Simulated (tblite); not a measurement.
B3N3H6: geometry relaxation

- system: B3N3H6
- method: GFN2-xTB geometry optimisation, gas phase (tblite 0.8.0)

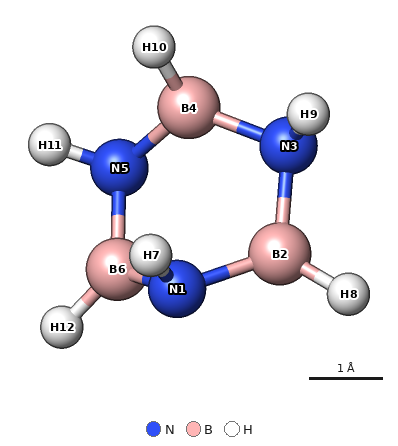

Fig. 1: The structure as given in the input (ball-and-stick view, seen at a tilt; atoms are numbered from 1 in the order of the input).

Input file
```
{"job": {"kind": "relax", "xc": "GFN2-xTB", "basis": "xTB"}, "charge": 0, "multiplicity": 1}
N      0.610479    -1.223218     0.152695
B      1.469140    -0.047494    -0.335308
N      0.888549     1.329583    -0.044554
B     -0.655355     1.193008     0.082808
N     -1.460044     0.172322    -0.692479
B     -0.692931    -1.150496    -0.653615
H      0.472809    -1.178130     1.173081
H      2.665466    -0.146407    -0.368459
H      1.307078     1.658010     0.831509
H     -1.096580     1.525185     1.138458
H     -2.352962    -0.046028    -0.248136
H     -1.164741    -2.136463    -1.059868
```

The first line tells a small driver script what to run in tblite; the rest is the geometry in Å.

Launch command:
```bash
OMP_NUM_THREADS=1 python <driver script> task.json out
```

Log
```
step      E/eV     max force
  0    -423.73526    3.401
  1    -424.25461    2.252
  2    -424.85294    2.505
  3    -425.04829    1.240
  4    -425.27351    1.349
  5    -425.57410    1.381
  6    -425.81140    1.653
  7    -425.92713    0.905
  8    -426.02786    0.871
  9    -426.12145    0.779
 10    -426.16676    0.810
 11    -426.21487    0.846
 12    -426.27886    0.996
 13    -426.37663    1.503
 14    -426.48160    2.067
 15    -426.64304    2.349
 16    -426.85773    1.971
 17    -427.09346    1.469
 18    -427.18571    2.031
 19    -427.20150    4.209
 20    -427.34791    1.440
 21    -427.41844    0.805
 22    -427.46108    0.506
 23    -427.52194    0.638
 24    -427.55227    0.677
 25    -427.60555    0.617
 26    -427.64946    0.608
 27    -427.68090    0.532
 28    -427.70490    0.390
 29    -427.73234    0.445
 30    -427.76206    0.477
 31    -427.79157    0.377
 32    -427.81153    0.375
 33    -427.82154    0.269
 34    -427.82728    0.197
 35    -427.83118    0.177
 36    -427.83310    0.094
 37    -427.83397    0.084
 38    -427.83439    0.062
 39    -427.83483    0.055
 40    -427.83538    0.067
 41    -427.83587    0.068
 42    -427.83619    0.048
 43    -427.83635    0.031
 44    -427.83644    0.026
 45    -427.83651    0.024
 46    -427.83658    0.030
 47    -427.83664    0.025
 48    -427.83670    0.022
 49    -427.83676    0.020
 50    -427.83681    0.017
 51    -427.83683    0.010
 52    -427.83683    0.005
```

Trajectory as extended XYZ (Å, eV, eV/Å), 18 of the 27 frames kept, from step=0 to step=52
```
12
Properties=species:S:1:pos:R:3:forces:R:3 step=0 energy=-423.73526
N     0.6105   -1.2232    0.1527   -0.4100   1.0450  -1.9460
B     1.4691   -0.0475   -0.3353   -0.3930   0.5240   2.3810
N     0.8885    1.3296   -0.0446   -2.4070  -2.4030   0.0440
B    -0.6554    1.1930    0.0828    1.1410  -0.9010   0.1530
N    -1.4600    0.1723   -0.6925    2.6050  -0.8100   1.7950
B    -0.6929   -1.1505   -0.6536    0.3000   1.2930   1.3210
H     0.4728   -1.1781    1.1731    0.1260  -0.1380  -1.0490
H     2.6655   -0.1464   -0.3685   -0.7050  -0.0440  -0.3360
H     1.3071    1.6580    0.8315   -0.1120   0.3680  -0.9790
H    -1.0966    1.5252    1.1385   -0.1120   0.4840  -0.5480
H    -2.3530   -0.0460   -0.2481    0.0830   0.5180  -0.7940
H    -1.1647   -2.1365   -1.0599   -0.1160   0.0620  -0.0410
12
Properties=species:S:1:pos:R:3:forces:R:3 step=4 energy=-425.27351
N     0.6335   -1.2057    0.0366    0.3230  -1.0270  -0.4910
B     1.4658   -0.0438   -0.1616   -0.1510  -0.1110  -0.2100
N     0.7816    1.1890    0.0181   -0.5180  -0.2720   0.1050
B    -0.6398    1.1390    0.1626    0.5750  -0.1470   0.1390
N    -1.3381    0.1167   -0.5257    0.3950  -0.5310   0.1090
B    -0.6827   -1.1450   -0.5804    0.2230   0.2540   0.0860
H     0.4933   -1.2201    1.0363    0.1060  -0.6110   0.0630
H     2.5971   -0.1385   -0.3840    0.4120   0.1140   0.1180
H     1.2790    1.7182    0.6899    0.4520   1.2710   0.0170
H    -1.1184    1.6024    1.0853   -0.6230   1.0390   0.5390
H    -2.3129    0.0284   -0.3636   -0.8690   0.3010  -0.4720
H    -1.1674   -2.0906   -1.0375   -0.3240  -0.2800  -0.0030
12
Properties=species:S:1:pos:R:3:forces:R:3 step=6 energy=-425.81140
N     0.7315   -1.3418   -0.0832   -0.4010   0.4630   0.0160
B     1.4797   -0.0879   -0.0554   -0.4610  -0.0890  -0.9270
N     0.7562    1.1071    0.1292    0.1430   0.9580   1.3400
B    -0.6701    1.1030    0.3086    0.9450   0.0120   0.0250
N    -1.3071    0.0432   -0.3659   -1.2570  -0.1310  -0.1300
B    -0.6523   -1.2022   -0.5349    0.2990   0.9170  -0.0230
H     0.5273   -1.3393    0.9022    0.1830  -0.8720   0.6750
H     2.5713   -0.1109   -0.3763    1.0360   0.1590   0.1370
H     1.2774    1.9039    0.5221   -0.3660  -0.4160  -0.5870
H    -1.2028    1.7928    1.0774   -0.2140   0.4500  -0.1260
H    -2.3181    0.1423   -0.5422    0.7830  -0.3030   0.1080
H    -1.2022   -2.0606   -1.0054   -0.6890  -1.1490  -0.5080
12
Properties=species:S:1:pos:R:3:forces:R:3 step=10 energy=-426.16676
N     0.7044   -1.3185   -0.0835   -0.1970   0.2430   0.1540
B     1.4736   -0.0732   -0.1283    0.2430   0.0800   0.3890
N     0.7678    1.1034    0.2504    0.3340   0.1510  -0.1680
B    -0.6478    1.1029    0.3596   -0.4240   0.0960   0.0800
N    -1.3290    0.0382   -0.3198   -0.1460   0.2150  -0.1480
B    -0.6755   -1.1880   -0.5614   -0.2470  -0.4710   0.0400
H     0.5737   -1.4904    0.9159    0.3980  -0.5480  -0.4440
H     2.6434   -0.0816   -0.3469   -0.3760   0.0910   0.1000
H     1.2740    1.9596    0.4514   -0.1040  -0.2090   0.0020
H    -1.2363    1.8823    1.0407    0.1680  -0.0570  -0.4200
H    -2.3036    0.1429   -0.5781    0.1510   0.0090   0.2340
H    -1.2538   -2.1278   -1.0238    0.1990   0.4010   0.1810
12
Properties=species:S:1:pos:R:3:forces:R:3 step=12 energy=-426.27886
N     0.6705   -1.2805   -0.0883    0.2740  -0.2700   0.2150
B     1.4860   -0.0553   -0.1080   -0.4560  -0.3610   0.5340
N     0.7768    1.0905    0.2968   -0.0300   0.9650  -0.2450
B    -0.6600    1.1015    0.3910    0.2820   0.0000  -0.3300
N    -1.3251    0.0431   -0.2934   -0.5950  -0.0370  -0.4430
B    -0.7046   -1.2060   -0.5561    0.3230   0.4780   0.5020
H     0.6384   -1.6254    0.8712    0.4800  -0.5090  -0.6860
H     2.6414   -0.0582   -0.3245   -0.0980  -0.0120   0.0710
H     1.2665    1.9825    0.4082   -0.2630  -0.4690   0.1380
H    -1.2425    1.9333    0.9812    0.0260   0.0560  -0.1590
H    -2.2913    0.1515   -0.5848    0.1070   0.1060   0.3260
H    -1.2652   -2.1271   -1.0170   -0.0510   0.0540   0.0770
12
Properties=species:S:1:pos:R:3:forces:R:3 step=16 energy=-426.85773
N     0.6255   -1.2403   -0.0358    0.6970  -1.1540   1.4380
B     1.4702   -0.0544    0.0810   -1.1100  -0.4550  -0.3690
N     0.7686    1.1260    0.3434   -1.2540  -0.0990   0.0300
B    -0.6913    1.1088    0.4259    1.0310   0.6370  -0.9700
N    -1.3399    0.0603   -0.2635    0.0540  -0.1080   0.2220
B    -0.7388   -1.2169   -0.4504    0.8960   1.3540   0.5170
H     0.9012   -2.0546    0.5572    0.1280   0.6220  -1.5380
H     2.5738   -0.0005   -0.2489    0.6190  -0.3210   0.2770
H     1.2283    2.0156    0.3215    0.1200   0.2200   0.3220
H    -1.2457    2.0734    0.7736   -0.2020   0.0800   0.1660
H    -2.2799    0.2078   -0.5626   -0.5680   0.0040   0.0180
H    -1.2812   -2.0754   -0.9653   -0.4110  -0.7800  -0.1140
12
Properties=species:S:1:pos:R:3:forces:R:3 step=18 energy=-427.18571
N     0.6387   -1.2664    0.0444    0.4330  -1.4250   0.9630
B     1.4278   -0.0769    0.1740   -0.0150   0.1110  -0.8460
N     0.7309    1.1421    0.3404   -0.2230  -0.4430   0.1230
B    -0.6890    1.1447    0.3916    0.0260   0.7210  -0.7980
N    -1.3533    0.0713   -0.2504    0.5080  -0.0170   0.5870
B    -0.7184   -1.1907   -0.3763    0.0180   0.1280  -0.1870
H     1.0296   -2.2117    0.3373   -0.4500   1.6680  -1.0680
H     2.5395    0.0061   -0.2016    0.2470  -0.3810   0.5520
H     1.2129    2.0248    0.3060    0.0900  -0.0460   0.3190
H    -1.2481    2.1260    0.6844   -0.2310   0.1500   0.1450
H    -2.2932    0.2352   -0.5414   -0.4680  -0.2220  -0.0490
H    -1.2864   -2.0546   -0.9324    0.0650  -0.2420   0.2580
12
Properties=species:S:1:pos:R:3:forces:R:3 step=22 energy=-427.46108
N     0.6291   -1.2788    0.1149   -0.0450   0.1700  -0.3050
B     1.4132   -0.0835    0.1335    0.0770  -0.0020  -0.1030
N     0.7236    1.1349    0.3227   -0.1080   0.0220  -0.1300
B    -0.6907    1.1985    0.3053   -0.0020   0.2050  -0.0620
N    -1.3551    0.0814   -0.2457    0.0720  -0.0880   0.1310
B    -0.7082   -1.1779   -0.3668   -0.1920  -0.1120   0.0460
H     1.0598   -2.1897    0.2361   -0.0310   0.3010  -0.3630
H     2.5518   -0.0289   -0.1474    0.1700  -0.3080   0.3630
H     1.2247    2.0086    0.3539    0.1230  -0.0890   0.2010
H    -1.2642    2.1427    0.6806   -0.1230   0.2280  -0.0790
H    -2.3192    0.2081   -0.5090   -0.0400  -0.2510   0.0250
H    -1.2740   -2.0654   -0.9020    0.0980  -0.0780   0.2740
12
Properties=species:S:1:pos:R:3:forces:R:3 step=24 energy=-427.55227
N     0.6215   -1.2717    0.1290    0.1570   0.1140  -0.6490
B     1.4080   -0.0891    0.1226    0.0030   0.1810   0.1890
N     0.7109    1.1326    0.2985    0.2980   0.5010  -0.1010
B    -0.6972    1.2433    0.2472   -0.1340  -0.2030   0.3180
N    -1.3566    0.0815   -0.2300   -0.3270   0.1060  -0.0570
B    -0.7146   -1.1781   -0.3432   -0.1220   0.1480   0.1680
H     1.0894   -2.1666    0.1163   -0.0520   0.0500  -0.0860
H     2.5643   -0.0769   -0.0791    0.0850  -0.1540   0.2640
H     1.2409    1.9928    0.3953   -0.0440  -0.2730   0.0800
H    -1.2851    2.1809    0.6596    0.1090  -0.0060  -0.3270
H    -2.3330    0.1747   -0.4855    0.1730  -0.1780   0.0950
H    -1.2577   -2.0736   -0.8546   -0.1460  -0.2870   0.1050
12
Properties=species:S:1:pos:R:3:forces:R:3 step=28 energy=-427.70490
N     0.6410   -1.2336   -0.0211    0.0260  -0.0550  -0.0430
B     1.4178   -0.0630    0.1448    0.0230  -0.0820  -0.1430
N     0.7121    1.1649    0.2775   -0.0860  -0.3090   0.2110
B    -0.7110    1.2589    0.2593    0.1560  -0.0860  -0.2350
N    -1.3831    0.0816   -0.1763    0.1640  -0.1530   0.0540
B    -0.7452   -1.1797   -0.2982    0.0940  -0.0650  -0.3580
H     1.1121   -2.1248   -0.0835   -0.0260   0.0750  -0.0280
H     2.5937   -0.1618    0.0875   -0.1120   0.2630   0.1910
H     1.2704    1.9805    0.4458    0.0000   0.3040   0.0860
H    -1.2947    2.2524    0.5447    0.1890  -0.2200  -0.1740
H    -2.3457    0.1099   -0.4588   -0.2720   0.1910   0.2050
H    -1.2766   -2.1354   -0.7457   -0.1560   0.1360   0.2330
12
Properties=species:S:1:pos:R:3:forces:R:3 step=30 energy=-427.76206
N     0.6517   -1.2150   -0.0970    0.0210  -0.3910   0.0520
B     1.4213   -0.0551    0.1414    0.1590  -0.0750  -0.0310
N     0.7208    1.1694    0.3006   -0.0310  -0.3360   0.0920
B    -0.6983    1.2438    0.2582    0.0470  -0.1590  -0.4470
N    -1.3954    0.0732   -0.1599    0.2540  -0.1840  -0.0500
B    -0.7433   -1.1792   -0.3202   -0.2040  -0.1780  -0.2340
H     1.1180   -2.1162   -0.1462   -0.0810   0.3120  -0.0700
H     2.5948   -0.1567    0.1708   -0.0340   0.2260   0.0900
H     1.2709    1.9954    0.4684   -0.1000   0.1220   0.0950
H    -1.2649    2.2421    0.4657   -0.0850   0.1810   0.0410
H    -2.3703    0.1060   -0.4194    0.0080   0.1810   0.2840
H    -1.3145   -2.1578   -0.6863    0.0470   0.3020   0.1780
12
Properties=species:S:1:pos:R:3:forces:R:3 step=34 energy=-427.82728
N     0.6583   -1.2145   -0.1598    0.0680  -0.0120  -0.0970
B     1.4277   -0.0666    0.1545   -0.0240  -0.0790   0.0370
N     0.7254    1.1524    0.3089   -0.0320   0.0220  -0.0020
B    -0.6842    1.2400    0.1715   -0.0210   0.1350   0.0860
N    -1.3929    0.0582   -0.1610    0.0470   0.1060  -0.0800
B    -0.7469   -1.1878   -0.3364    0.0920  -0.0050   0.0840
H     1.1481   -2.0860   -0.2984   -0.0590  -0.0010   0.0550
H     2.5884   -0.1441    0.3024    0.0710   0.0540  -0.0260
H     1.2492    1.9891    0.5303   -0.1090  -0.1130  -0.0020
H    -1.2434    2.2563    0.3594   -0.0250   0.0290  -0.0660
H    -2.3907    0.1101   -0.3103    0.0820   0.0140   0.1010
H    -1.3481   -2.1573   -0.5850   -0.0900  -0.1510  -0.0900
12
Properties=species:S:1:pos:R:3:forces:R:3 step=36 energy=-427.83310
N     0.6613   -1.2171   -0.1673    0.0240   0.0020  -0.0300
B     1.4280   -0.0720    0.1612   -0.0040   0.0060  -0.0250
N     0.7226    1.1468    0.3101   -0.0850  -0.0410  -0.0020
B    -0.6844    1.2460    0.1684   -0.0050   0.0510   0.0480
N    -1.3857    0.0622   -0.1679    0.0770   0.0120   0.0130
B    -0.7455   -1.1906   -0.3324    0.0100  -0.0070  -0.0130
H     1.1486   -2.0883   -0.3057   -0.0210  -0.0540   0.0450
H     2.5920   -0.1355    0.3072    0.0100   0.0160  -0.0190
H     1.2380    1.9821    0.5329    0.0550   0.0460   0.0480
H    -1.2460    2.2639    0.3482    0.0090  -0.0080  -0.0610
H    -2.3832    0.1149   -0.2936   -0.0710  -0.0110   0.0290
H    -1.3548   -2.1625   -0.5849    0.0010  -0.0120  -0.0320
12
Properties=species:S:1:pos:R:3:forces:R:3 step=40 energy=-427.83538
N     0.6623   -1.2199   -0.1666    0.0070  -0.0020  -0.0130
B     1.4282   -0.0708    0.1544   -0.0060  -0.0100   0.0220
N     0.7199    1.1462    0.3154    0.0580   0.0320  -0.0030
B    -0.6856    1.2474    0.1757    0.0050  -0.0210  -0.0320
N    -1.3823    0.0635   -0.1708   -0.0590  -0.0150   0.0290
B    -0.7448   -1.1910   -0.3386    0.0270   0.0190   0.0150
H     1.1422   -2.0997   -0.2819   -0.0080   0.0130   0.0080
H     2.5950   -0.1256    0.2942   -0.0280  -0.0030  -0.0250
H     1.2405    1.9823    0.5368   -0.0140  -0.0490   0.0210
H    -1.2464    2.2647    0.3421   -0.0220   0.0370  -0.0180
H    -2.3835    0.1151   -0.2865    0.0270  -0.0170   0.0100
H    -1.3546   -2.1622   -0.5982    0.0140   0.0160  -0.0150
12
Properties=species:S:1:pos:R:3:forces:R:3 step=42 energy=-427.83619
N     0.6632   -1.2203   -0.1687    0.0020   0.0240  -0.0050
B     1.4275   -0.0704    0.1537   -0.0030  -0.0230   0.0140
N     0.7197    1.1470    0.3134    0.0370   0.0100   0.0120
B    -0.6861    1.2490    0.1704    0.0070   0.0170  -0.0060
N    -1.3830    0.0631   -0.1692   -0.0320   0.0070   0.0340
B    -0.7435   -1.1895   -0.3390    0.0150  -0.0020   0.0110
H     1.1406   -2.1015   -0.2813    0.0060   0.0140   0.0000
H     2.5937   -0.1244    0.2933   -0.0130  -0.0050  -0.0160
H     1.2434    1.9772    0.5481   -0.0310  -0.0230  -0.0050
H    -1.2479    2.2691    0.3314    0.0030  -0.0060  -0.0180
H    -2.3850    0.1107   -0.2758    0.0130  -0.0080  -0.0080
H    -1.3517   -2.1600   -0.6003   -0.0050  -0.0060  -0.0150
12
Properties=species:S:1:pos:R:3:forces:R:3 step=46 energy=-427.83658
N     0.6638   -1.2185   -0.1733    0.0000  -0.0240   0.0180
B     1.4272   -0.0716    0.1564    0.0040   0.0090  -0.0070
N     0.7203    1.1460    0.3154   -0.0120   0.0000   0.0080
B    -0.6852    1.2504    0.1689   -0.0080  -0.0130   0.0080
N    -1.3842    0.0626   -0.1613    0.0040  -0.0050  -0.0050
B    -0.7432   -1.1890   -0.3370   -0.0110  -0.0060   0.0020
H     1.1417   -2.0998   -0.2860   -0.0020   0.0200  -0.0070
H     2.5926   -0.1259    0.2939    0.0120  -0.0060  -0.0040
H     1.2419    1.9758    0.5515    0.0030   0.0110   0.0020
H    -1.2473    2.2712    0.3219    0.0090   0.0020  -0.0140
H    -2.3853    0.1084   -0.2735    0.0000   0.0050   0.0050
H    -1.3515   -2.1596   -0.6008    0.0020   0.0070  -0.0080
12
Properties=species:S:1:pos:R:3:forces:R:3 step=48 energy=-427.83670
N     0.6634   -1.2195   -0.1718    0.0050  -0.0030   0.0170
B     1.4270   -0.0719    0.1566    0.0030   0.0070   0.0030
N     0.7197    1.1453    0.3182    0.0090   0.0100  -0.0010
B    -0.6853    1.2503    0.1694   -0.0050  -0.0170   0.0120
N    -1.3842    0.0622   -0.1584   -0.0100  -0.0100  -0.0180
B    -0.7438   -1.1892   -0.3362    0.0070  -0.0060   0.0070
H     1.1427   -2.0998   -0.2858   -0.0080   0.0160  -0.0090
H     2.5933   -0.1258    0.2915    0.0010  -0.0050  -0.0040
H     1.2408    1.9765    0.5519    0.0010  -0.0050   0.0000
H    -1.2462    2.2718    0.3173    0.0010   0.0110  -0.0080
H    -2.3851    0.1086   -0.2726    0.0010   0.0040   0.0070
H    -1.3513   -2.1587   -0.6038   -0.0050  -0.0010  -0.0060
12
Properties=species:S:1:pos:R:3:forces:R:3 step=52 energy=-427.83683
N     0.6632   -1.2193   -0.1690   -0.0010   0.0020   0.0010
B     1.4272   -0.0716    0.1579    0.0010  -0.0010   0.0040
N     0.7196    1.1453    0.3197    0.0000  -0.0010   0.0020
B    -0.6856    1.2491    0.1700    0.0020   0.0020  -0.0010
N    -1.3849    0.0612   -0.1576    0.0010   0.0010   0.0010
B    -0.7439   -1.1901   -0.3344   -0.0010   0.0000  -0.0030
H     1.1435   -2.0978   -0.2889   -0.0030   0.0000  -0.0010
H     2.5937   -0.1271    0.2901    0.0000   0.0020  -0.0020
H     1.2402    1.9766    0.5537    0.0030   0.0020  -0.0010
H    -1.2446    2.2732    0.3110   -0.0010  -0.0010   0.0000
H    -2.3858    0.1085   -0.2701   -0.0020  -0.0010   0.0000
H    -1.3517   -2.1583   -0.6062    0.0010  -0.0040   0.0000
```

Summary

```tsv
quantity	value
outcome	converged
total energy	−427.8368 eV
hardware	1 CPU thread, shared host
wall time	0.6 s
peak memory	0.18 GiB
```

Hardware: one thread of Arm Neoverse V2. The machine was shared with other jobs.
